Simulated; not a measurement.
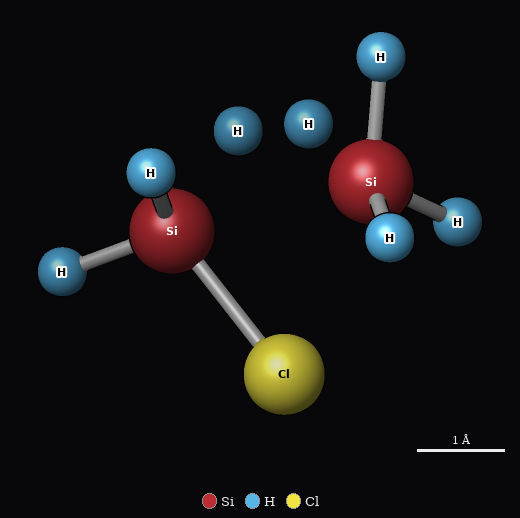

Fig. 1: The input geometry (ball-and-stick view, seen at a tilt). Bond lengths as drawn: Cl–Si 2.13 Å and H–Si 1.46 Å.

**Run report: Si2H7Cl, geometry relaxation**

- system: Si2H7Cl
- method: RHF/def2-SVP

The input holds or restrains some coordinates. It belongs to a series of runs on one base structure; here: pulled along the bonds that form and break, towards end B.

## Log
```
The last accepted step is kept in [file] (removed where the run ends without a failure and the disk answers)
Engine: dft, aarch64-unknown-linux-gnu
Functional definition: HF
  exchange = exact_x
  correlation = 0
904 factors; integrals over basis functions are off by at most 4.4e-4 eV
mean field evaluation 1: about -28321.3951 eV, gradient 1.9e1 eV
mean field evaluation 2: about -28321.3968 eV, gradient 1.9e1 eV
mean field evaluation 4: about -28323.1473 eV, gradient 2.2e0 eV
mean field evaluation 8: about -28323.1806 eV, gradient 1.0e-2 eV
mean field -28323.18058320 eV, -1040.8576882913 hartree, gradient 1.1e-5 eV, S^2 0.000000; 0 other end points of the search recorded, 0 dependent functions left out
the calculation of the forces begins
reference -28323.18058320 eV, -1040.8576882913 hartree; 26, 26 occupied and 63, 63 virtual orbitals, 904 factors
relax step   1: F+E_penalty+E_count = -28323.18058320 eV  Δ(F+E_penalty+E_count) = +0.000e0 eV  max|allowed force component| = 3.451e0 eV/Å  E_restraint = 24.06984023 eV  max|allowed force component, restraints' pulls added| = 2.557e1 eV/Å  Δτ_max = 0.0000 Å  (34 SCF iters, accepted)
  distance Si 0 - Si 5 = 2.5200 Å
  distance H 9 - H 1 = 0.9491 Å
  distance Si 0 - H 1 = 1.8100 Å
  distance H 9 - Si 5 = 1.8182 Å
these checks for a lower state are left out or cut short: starts, cluster_reference, orbital_swaps, neighbouring_geometries, increment
904 factors; integrals over basis functions are off by at most 4.2e-4 eV
mean field evaluation 16: about -28324.5593 eV, gradient 6.1e-2 eV
mean field -28324.55940303 eV, -1040.9083589856 hartree, gradient 1.0e-5 eV, S^2 0.000000; 0 other end points of the search recorded, 0 dependent functions left out
[... from here on the field's lines of each further geometry are left out, up to the last ...]
relax step   2: F+E_penalty+E_count = -28324.55940303 eV  Δ(F+E_penalty+E_count) = -1.379e0 eV  max|allowed force component| = 3.586e0 eV/Å  E_restraint = 10.33838326 eV  max|allowed force component, restraints' pulls added| = 1.819e1 eV/Å  Δτ_max = 0.1942 Å  (36 SCF iters, accepted)
relax step   3: F+E_penalty+E_count = -28325.45521918 eV  Δ(F+E_penalty+E_count) = -8.958e-1 eV  max|allowed force component| = 5.566e0 eV/Å  E_restraint = 3.00884720 eV  max|allowed force component, restraints' pulls added| = 9.359e0 eV/Å  Δτ_max = 0.1949 Å  (27 SCF iters, accepted)
relax step   4: F+E_penalty+E_count = -28327.27144174 eV  Δ(F+E_penalty+E_count) = -1.816e0 eV  max|allowed force component| = 4.771e0 eV/Å  E_restraint = 0.53799940 eV  max|allowed force component, restraints' pulls added| = 5.408e0 eV/Å  Δτ_max = 0.1940 Å  (28 SCF iters, accepted)
relax step   5: F+E_penalty+E_count = -28328.42345648 eV  Δ(F+E_penalty+E_count) = -1.152e0 eV  max|allowed force component| = 2.386e0 eV/Å  E_restraint = 0.06520431 eV  max|allowed force component, restraints' pulls added| = 1.532e0 eV/Å  Δτ_max = 0.1948 Å  (25 SCF iters, accepted)
relax step   6: F+E_penalty+E_count = -28328.94100057 eV  Δ(F+E_penalty+E_count) = -5.175e-1 eV  max|allowed force component| = 2.068e0 eV/Å  E_restraint = 0.14177620 eV  max|allowed force component, restraints' pulls added| = 2.176e0 eV/Å  Δτ_max = 0.1951 Å  (27 SCF iters, accepted)
relax step   7: F+E_penalty+E_count = -28329.52653052 eV  Δ(F+E_penalty+E_count) = -5.855e-1 eV  max|allowed force component| = 1.421e0 eV/Å  E_restraint = 0.13613537 eV  max|allowed force component, restraints' pulls added| = 1.517e0 eV/Å  Δτ_max = 0.1948 Å  (24 SCF iters, accepted)
relax step   8: F+E_penalty+E_count = -28329.70697993 eV  Δ(F+E_penalty+E_count) = -1.804e-1 eV  max|allowed force component| = 1.292e0 eV/Å  E_restraint = 0.09410900 eV  max|allowed force component, restraints' pulls added| = 5.410e-1 eV/Å  Δτ_max = 0.2000 Å  (24 SCF iters, accepted)
relax step   9: F+E_penalty+E_count = -28329.82571379 eV  Δ(F+E_penalty+E_count) = -1.187e-1 eV  max|allowed force component| = 1.405e0 eV/Å  E_restraint = 0.18763562 eV  max|allowed force component, restraints' pulls added| = 2.671e0 eV/Å  Δτ_max = 0.1941 Å  (24 SCF iters, accepted)
relax step  10: F+E_penalty+E_count = -28329.82103395 eV  Δ(F+E_penalty+E_count) = +4.680e-3 eV  max|allowed force component| = 1.412e0 eV/Å  E_restraint = 0.07496239 eV  max|allowed force component, restraints' pulls added| = 2.185e-1 eV/Å  Δτ_max = 0.1998 Å  (20 SCF iters, accepted)
the calculation of the forces begins
reference -28329.83444928 eV, -1041.1022133597 hartree; 26, 26 occupied and 63, 63 virtual orbitals, 904 factors
relax step  11: F+E_penalty+E_count = -28329.83444928 eV  Δ(F+E_penalty+E_count) = -1.342e-2 eV  max|allowed force component| = 1.301e0 eV/Å  E_restraint = 0.07244071 eV  max|allowed force component, restraints' pulls added| = 1.011e-1 eV/Å  Δτ_max = 0.0764 Å  (21 SCF iters, accepted)
```

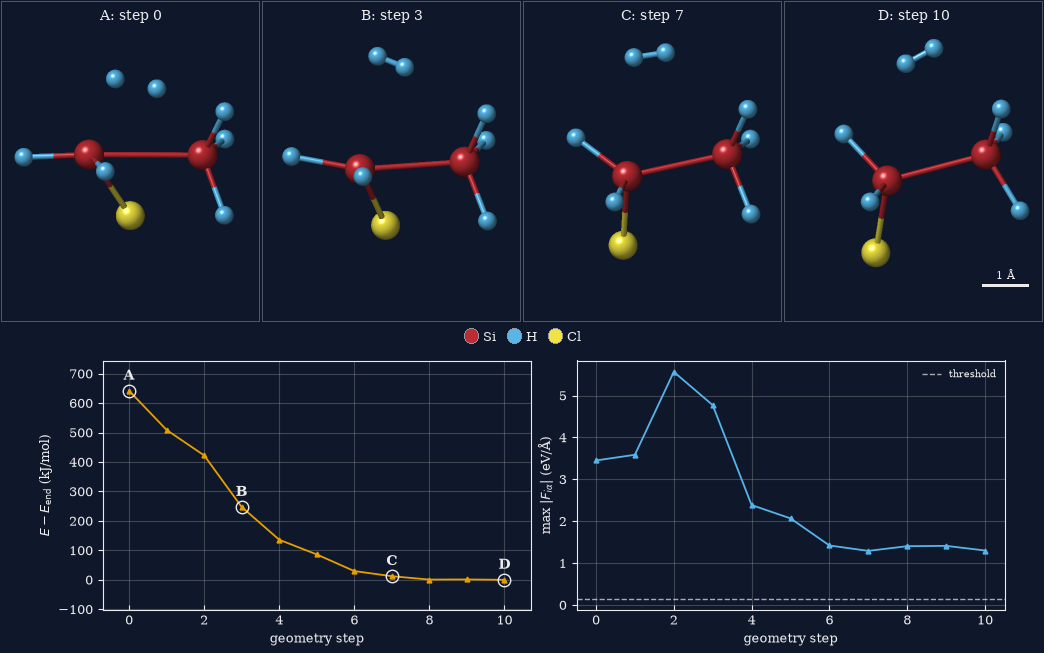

Fig. 2: Frames of the restrained relaxation (ball-and-stick view, seen at a tilt) above the curves, on which the letters mark them (the first geometry is step 0 here and step 1 in the log).

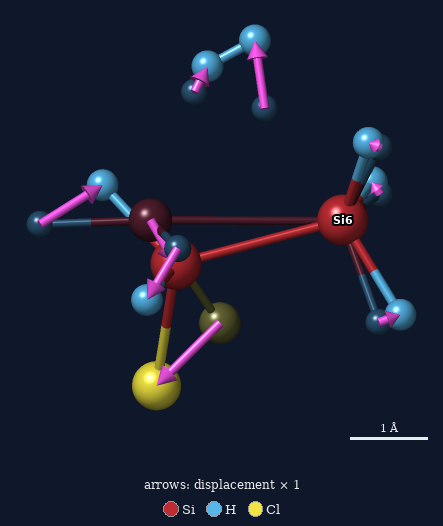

Fig. 3: Start (faint) and end (solid) with the displacements as pink arrows, at true length (ball-and-stick view, seen at a tilt). The two geometries are laid on each other by the best rigid fit. Over 10 geometry steps the energy falls by 642.0 kJ/mol. The largest force component goes from 3.5 to 1.3 eV/Å. The largest move after the best rigid fit is that of Cl4, 1.18 Å. Largest moves by element: Cl 1.18 Å, H 0.99 Å, Si 0.67 Å. Among the contacts that change: Si1–Si6 2.520 → 2.265 Å, H2–H10 0.949 → 0.710 Å, Si1–Cl4 2.128 → 2.095 Å, Si1–H3 1.460 → 1.479 Å. New bonds form: H2–H10 (0.95 → 0.71 Å). Among the angles that change: H5–Si1–Si6 173.5° → 116.9°, Cl4–Si1–Si6 64.5° → 107.7°, H3–Si1–Si6 75.6° → 110.0°. (Atoms are counted from 1 in the order of the input.)

```
  distance Si 0 - Si 5 = 2.2646 Å
  distance H 9 - H 1 = 0.7099 Å
  distance Si 0 - H 1 = 2.6759 Å
  distance H 9 - Si 5 = 2.6700 Å
904 factors; integrals over basis functions are off by at most 3.7e-4 eV
mean field -28329.83444928 eV, -1041.1022133597 hartree, gradient 2.8e-5 eV, S^2 0.000000; 1 other end points of the search recorded, 0 dependent functions left out
the calculation of the forces begins
reference -28329.83444928 eV, -1041.1022133597 hartree; 26, 26 occupied and 63, 63 virtual orbitals, 904 factors
Total energy: -28329.83444928 eV, -1041.1022133597 hartree
Atom 0 at     0.156917     0.491751    -0.448336 Å, force    -0.434465    -1.009953    -1.178690 eV/Å
Atom 1 at    -0.003405     0.037028     2.183777 Å, force    -0.577974    -0.946944    -0.632670 eV/Å
Atom 2 at     1.232171    -0.110692    -1.266632 Å, force    -0.002754    -0.017563    -0.034029 eV/Å
Atom 3 at    -1.254382     1.313624    -1.760338 Å, force     0.057928     0.021775     0.046879 eV/Å
Atom 4 at    -0.528786    -0.596606     0.269394 Å, force    -0.012106     0.002313    -0.003039 eV/Å
Atom 5 at     0.992932     2.179055     0.809600 Å, force     0.475362     1.221939     0.506654 eV/Å
Atom 6 at     2.121522     1.749397     1.668130 Å, force     0.003680    -0.038541    -0.045995 eV/Å
Atom 7 at     1.482786     3.202224    -0.145802 Å, force     0.026271     0.044799     0.016331 eV/Å
Atom 8 at    -0.071198     2.766201     1.652068 Å, force    -0.008785     0.052639     0.023384 eV/Å
Atom 9 at     0.257643     0.445417     2.702439 Å, force     0.472844     0.669535     1.301175 eV/Å
Dipole moment:     0.243845    -0.132728     0.320904 e Å
```

## Trajectory as extended XYZ (Å, eV, eV/Å), 11 frames, from step=1 to step=11
```
10
Properties=species:S:1:pos:R:3:forces:R:3 step=1 energy=-28323.18058
Si    0.0000    0.0000    0.0000    0.3653   0.8860   2.7411
H     0.0000    0.0000    1.8100   -1.1491  -3.0304  -1.1586
H     1.3768    0.0000   -0.4862    0.3545  -0.5674   0.4622
Cl   -1.0032    1.7381   -0.7093   -2.2913  -1.5530  -1.2054
H    -0.6877   -1.1914   -0.4862   -0.8237  -0.1059  -0.3623
Si    0.9447    2.1969    0.7946    1.6685   1.9362   2.2551
H     2.0882    1.9485    1.6677    1.3280   0.7688   0.5759
H     1.3741    2.9873   -0.3554    0.3445  -0.1049  -0.3682
H    -0.0801    2.9297    1.5325   -0.0425   0.9505   0.5110
H     0.3734    0.8683    1.8966    0.2457   0.8201  -3.4509
10
Properties=species:S:1:pos:R:3:forces:R:3 step=2 energy=-28324.55940
Si    0.0322    0.0841   -0.1149    1.8925   3.0038  -0.4085
H    -0.0057   -0.0185    2.0006    0.3313   0.5321   2.0919
H     1.3982   -0.0060   -0.4881    1.1505  -1.5288  -1.8376
Cl   -1.0399    1.7336   -0.7335   -3.5863   0.2145  -3.4510
H    -0.6916   -1.1800   -0.4890   -0.0910   0.5614   1.2470
Si    0.9783    2.2560    0.7051   -0.2018  -1.7425   2.8250
H     2.0970    1.9626    1.6643    0.2509   0.2230   0.0189
H     1.3876    3.0028   -0.3834    0.9416   1.3329  -1.6958
H    -0.0716    2.9380    1.5301    0.3388   0.0017  -0.0506
H     0.3019    0.7048    1.9730   -1.0266  -2.5981   1.2607
10
Properties=species:S:1:pos:R:3:forces:R:3 step=3 energy=-28325.45522
Si    0.0873    0.1986   -0.2327    0.0476   0.0813   1.0528
H    -0.0029   -0.0152    2.1537   -2.3274  -5.5661   1.4739
H     1.4210   -0.0301   -0.5273    2.0243  -1.3705  -2.4001
Cl   -1.0894    1.7480   -0.7894   -3.4809   0.7667  -3.4968
H    -0.6851   -1.1642   -0.4611    0.5791   1.6610   1.0466
Si    0.9824    2.2536    0.6396   -0.4152  -1.8974   5.1729
H     2.0917    1.9608    1.6604   -0.0306   0.3364  -0.5932
H     1.4005    3.0240   -0.4076    1.0111   1.5000  -2.1326
H    -0.0650    2.9306    1.5254    0.6003  -0.1245  -0.5557
H     0.2457    0.5712    2.1034    1.9916   4.6130   0.4322
10
Properties=species:S:1:pos:R:3:forces:R:3 step=4 energy=-28327.27144
Si    0.1198    0.2867   -0.2404    0.5580  -0.3680  -0.0877
H    -0.0511   -0.1250    2.3062   -1.9959  -4.7714   0.8531
H     1.4877   -0.0770   -0.6427    0.1150  -0.5302  -1.5528
Cl   -1.1965    1.7549   -0.9224   -1.6874  -0.0778  -2.2340
H    -0.6484   -1.0610   -0.4194    0.4698   1.3806   1.0305
Si    0.9863    2.2535    0.6558    0.1713  -0.3151   2.7647
H     2.0974    1.9818    1.6318    0.1644   0.1609  -0.3283
H     1.4300    3.0582   -0.4681    0.2450   0.1674  -0.4226
H    -0.0400    2.9326    1.5004    0.1589   0.1268  -0.2433
H     0.2008    0.4725    2.2631    1.8010   4.2267   0.2205
10
Properties=species:S:1:pos:R:3:forces:R:3 step=5 energy=-28328.42346
Si    0.1900    0.3704   -0.2532   -1.2338  -0.4859  -0.7347
H    -0.0908   -0.2290    2.3540   -0.9838  -2.3863   0.2078
H     1.4514   -0.0957   -0.7794    0.6316  -0.2372  -1.3891
Cl   -1.2686    1.6997   -1.0946   -0.1890  -0.4516  -1.1193
H    -0.5988   -0.9276   -0.3037    0.2844   0.7781   1.0219
Si    1.0051    2.2645    0.6934   -0.0648   0.1784   2.3522
H     2.1359    1.9997    1.6165    0.2191   0.0853  -0.0368
H     1.4284    3.0221   -0.4512    0.3354   0.4489  -0.6878
H    -0.0386    2.9648    1.4921    0.1566   0.0458  -0.1484
H     0.1723    0.4085    2.3905    0.8443   2.0243   0.5342
10
Properties=species:S:1:pos:R:3:forces:R:3 step=6 energy=-28328.94100
Si    0.1503    0.3987   -0.2604    1.4791   0.2709  -2.0678
H    -0.1093   -0.2814    2.3210   -0.3592  -0.8999   0.1443
H     1.4946   -0.1037   -0.9678   -1.5812   0.5961   0.1166
Cl   -1.2990    1.6353   -1.2486    0.2372  -0.5196  -0.4908
H    -0.5862   -0.8290   -0.1359   -0.3846  -0.5195   0.9035
Si    0.9882    2.2535    0.7878    1.4496   0.8567  -0.8562
H     2.1781    2.0071    1.6633   -0.2440   0.0396  -0.1203
H     1.4544    3.0466   -0.5029   -0.4303  -0.7444   1.4250
H    -0.0334    2.9803    1.5113   -0.3967   0.3625   0.3627
H     0.1484    0.3698    2.4962    0.2300   0.5576   0.5830
10
Properties=species:S:1:pos:R:3:forces:R:3 step=7 energy=-28329.52653
Si    0.1944    0.4259   -0.3081   -0.5243  -0.2793  -1.4210
H    -0.1061   -0.2652    2.2772   -0.4075  -0.9950   0.0009
H     1.3720   -0.0402   -1.1052   -0.3940   0.0790  -0.2186
Cl   -1.2662    1.5581   -1.4025    0.4278  -0.4953  -0.0924
H    -0.5586   -0.7936    0.0509    0.1721   0.2054   0.4288
Si    1.0091    2.2409    0.8046    0.4164   0.6057   0.4560
H     2.1871    2.0120    1.6772   -0.0688  -0.0890   0.0469
H     1.4403    2.9872   -0.3897    0.1377   0.2685  -0.0439
H    -0.0299    2.9930    1.5332   -0.0545  -0.0204   0.0960
H     0.1441    0.3595    2.5268    0.2950   0.7203   0.7472
10
Properties=species:S:1:pos:R:3:forces:R:3 step=8 energy=-28329.70698
Si    0.1834    0.4579   -0.3426   -0.3943  -0.8182  -1.2923
H    -0.0711   -0.2130    2.2427   -0.4929  -1.0749  -0.2007
H     1.2882   -0.0213   -1.2165   -0.1176  -0.0458   0.0586
Cl   -1.2459    1.4079   -1.5331   -0.1513   0.1406  -0.3044
H    -0.5566   -0.7137    0.1576    0.2439   0.0364   0.3129
Si    1.0002    2.2258    0.8257    0.4482   1.0058   0.3237
H     2.1448    1.9304    1.7154   -0.0151  -0.0941   0.0716
H     1.4835    3.0408   -0.3115    0.1019   0.1666   0.0242
H    -0.0315    2.9987    1.5562   -0.0258  -0.1497   0.0551
H     0.1912    0.3637    2.5706    0.4031   0.8333   0.9513
10
Properties=species:S:1:pos:R:3:forces:R:3 step=9 energy=-28329.82571
Si    0.1364    0.4866   -0.4428   -0.2643  -1.1421  -0.8128
H    -0.0076   -0.0412    2.1786    0.1594   0.2688   0.8450
H     1.2366   -0.0420   -1.2854   -0.1225  -0.0566  -0.0328
Cl   -1.2703    1.3794   -1.7095   -0.0129  -0.1398   0.0760
H    -0.4783   -0.6631    0.2899    0.0022   0.3420  -0.3738
Si    0.9777    2.1738    0.8143    0.5917   1.4047   0.3565
H     2.0785    1.7803    1.7324   -0.0731  -0.0459  -0.1264
H     1.5289    3.1101   -0.2161   -0.0511  -0.0421   0.2335
H    -0.0801    2.8721    1.5889    0.0486  -0.0757  -0.0278
H     0.2644    0.4212    2.7141   -0.2781  -0.5133  -0.1375
10
Properties=species:S:1:pos:R:3:forces:R:3 step=10 energy=-28329.82103
Si    0.1908    0.4568   -0.4367   -0.6420  -0.9302  -1.4122
H    -0.0257    0.0661    2.2023   -0.5519  -0.9430  -0.5930
H     1.2290   -0.1632   -1.2951    0.0363   0.0784   0.0941
Cl   -1.2096    1.3534   -1.7167   -0.0460  -0.0379  -0.0601
H    -0.5243   -0.6443    0.2405    0.0807   0.1053   0.0870
Si    0.9799    2.1851    0.7952    0.6776   1.2256   0.5964
H     2.1336    1.7206    1.5991    0.0351   0.0697   0.0873
H     1.4486    3.2647   -0.1183   -0.0451  -0.1679  -0.0044
H    -0.0662    2.7527    1.6778    0.0128  -0.0537  -0.0341
H     0.2302    0.4856    2.7162    0.4426   0.6538   1.2390
10
Properties=species:S:1:pos:R:3:forces:R:3 step=11 energy=-28329.83445
Si    0.1569    0.4918   -0.4483   -0.4345  -1.0100  -1.1787
H    -0.0034    0.0370    2.1838   -0.5780  -0.9469  -0.6327
H     1.2322   -0.1107   -1.2666   -0.0028  -0.0176  -0.0340
Cl   -1.2544    1.3136   -1.7603    0.0579   0.0218   0.0469
H    -0.5288   -0.5966    0.2694   -0.0121   0.0023  -0.0030
Si    0.9929    2.1791    0.8096    0.4754   1.2219   0.5067
H     2.1215    1.7494    1.6681    0.0037  -0.0385  -0.0460
H     1.4828    3.2022   -0.1458    0.0263   0.0448   0.0163
H    -0.0712    2.7662    1.6521   -0.0088   0.0526   0.0234
H     0.2576    0.4454    2.7024    0.4728   0.6695   1.3012
```

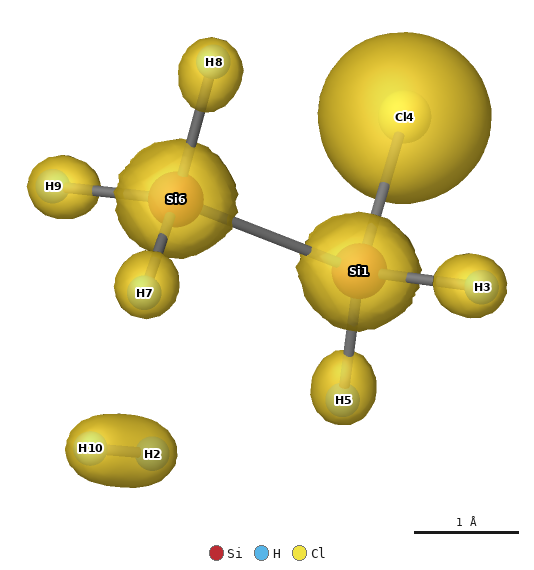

Fig. 4: Isosurface of the total electron density at 1 e/Å³ (yellow), seen at an oblique angle. At this value the surface falls into nine separate pieces. It is pinched off along the Si···H (2.67 Å), Si–Cl (2.09 Å) and Si–Si (2.26 Å) contacts. On the grid the lowest density along these lines, outside the cores, is 0.07 e/Å³ (Si···H, 2.67 Å), 0.57 e/Å³ (Si–Cl, 2.09 Å), 0.71 e/Å³ (Si–Si, 2.26 Å) and 1.9 e/Å³ (H–H, 0.71 Å).

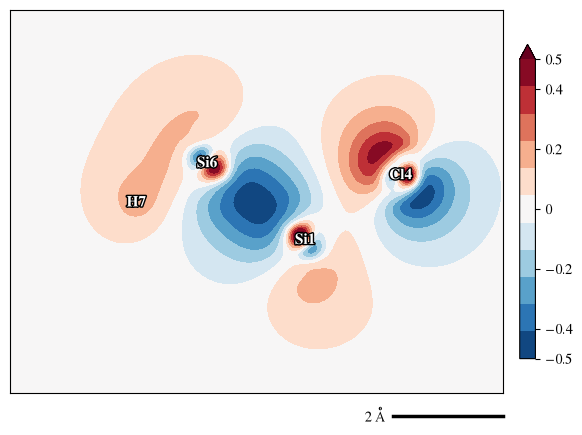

Fig. 5: One frontier orbital on the plane of atoms Cl4, Si1 and Si6 (values in Å⁻³ᐟ²; the overall sign is arbitrary). The HOMO, at −11.18 eV. By Hirshfeld shares it lies mainly on Cl4 (30 %), Si6 (25 %) and Si1 (25 %).

The run was set up as follows.

## The input
```yaml
crystal:
  periodic: [false, false, false]
  atoms:
    - { symbol: Si, position_ang: [0.0, 0.0, 0.0] }
    - { symbol: H, position_ang: [0.0, 0.0, 1.81] }
    - { symbol: H, position_ang: [1.3768, 0.0, -0.4862] }
    - { symbol: Cl, position_ang: [-1.0032, 1.7381, -0.7093] }
    - { symbol: H, position_ang: [-0.6877, -1.1914, -0.4862] }
    - { symbol: Si, position_ang: [0.9447, 2.1969, 0.7946] }
    - { symbol: H, position_ang: [2.0882, 1.9485, 1.6677] }
    - { symbol: H, position_ang: [1.3741, 2.9873, -0.3554] }
    - { symbol: H, position_ang: [-0.0801, 2.9297, 1.5325] }
    - { symbol: H, position_ang: [0.3734, 0.8683, 1.8966] }
basis:
  gaussian: { orbitals: def2-SVP }
hamiltonian:
  xc: hf
relax:
  f_tol: 0.15
  max_steps: 25
  restrain:
    - { distance: [0, 5], at: 2.22, k: 30.0 }
    - { distance: [9, 1], at: 0.66, k: 30.0 }
    - { distance: [0, 1], at: 2.66, k: 30.0 }
    - { distance: [9, 5], at: 2.66, k: 30.0 }
output:
  orbitals: {}
```

Command:
```bash
dft run input.yaml --threads 1 --pin off --max-ram 2048MiB --backend cpu --events-out ev --progress --plain --runs-dir out
```

## Key numbers

| quantity | value |
| --- | --- |
| outcome | converged under the restraints of the input |
| total energy | −28329.8344 eV |
| mean-field energy | −28329.8344 eV |
| largest force (length of the vector) at the end, held atoms and coordinates included | 1.612 eV/Å |
| hardware | 1 thread of Arm Neoverse V2, 24 GiB of memory available, shared host |
| wall time | 18 s |
| peak memory | 0.16 GiB |
